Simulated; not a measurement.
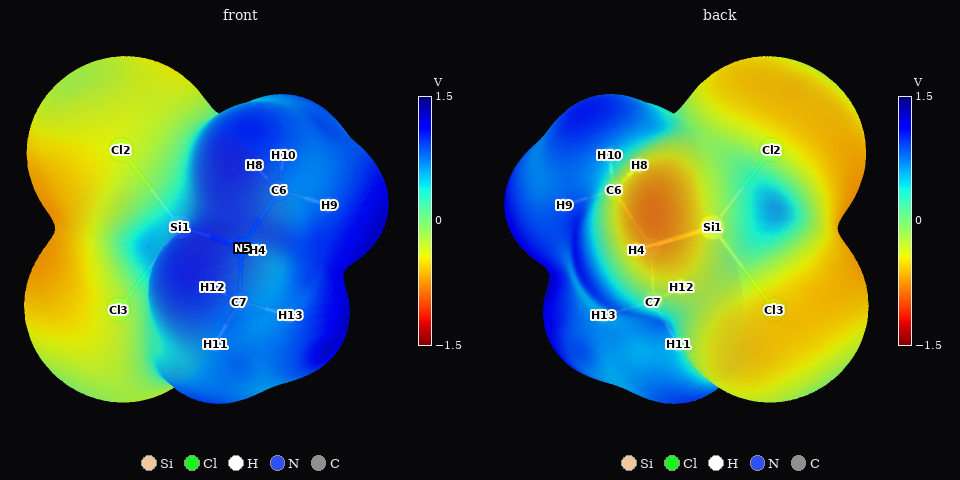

*C$_{2}$H$_{7}$Cl$_{2}$NSi. The molecular electrostatic potential painted on the density surface at 0.002 e/bohr³, seen from the front and from behind; the colour scale runs from red (negative) to blue (positive).*

A transition-state structure; geometry: PBE0-D4/def2-TZVP.

Theory: RKS PBE0-D4/def2-TZVPP.

| atom | x (Å) | y (Å) | z (Å) |
| --- | --- | --- | --- |
| Si | -0.8166 | -1.5783 | -0.4248 |
| Cl | 0.8571 | -2.7486 | -0.8715 |
| Cl | -1.6657 | -1.1392 | -2.2685 |
| H | -1.3791 | -0.5720 | 0.7012 |
| N | -0.2194 | 0.0695 | 0.1465 |
| C | 0.7413 | -0.0213 | 1.2317 |
| C | -0.1391 | 1.3002 | -0.6170 |
| H | 1.7614 | -0.1127 | 0.8468 |
| H | 0.6776 | 0.8586 | 1.8776 |
| H | 0.5285 | -0.9156 | 1.8283 |
| H | -0.9473 | 1.3395 | -1.3457 |
| H | 0.8134 | 1.3579 | -1.1562 |
| H | -0.2119 | 2.1622 | 0.0514 |

Where is the surface potential most negative and most positive?

The most negative region (about −0.8 V) lies over H4, the most positive (about +1.3 V) over H9 and H13.

Timing: the PBE0-D4/def2-TZVPP run behind this (13 atoms in its input) took 9 s of wall time on 2 threads of AMD EPYC 7R13. The command was `dft run in.yaml --threads 2 --pin off --events-out ev --progress --plain --max-ram 31744MiB --backend cpu`. The host was shared with other jobs. The program was a development build.
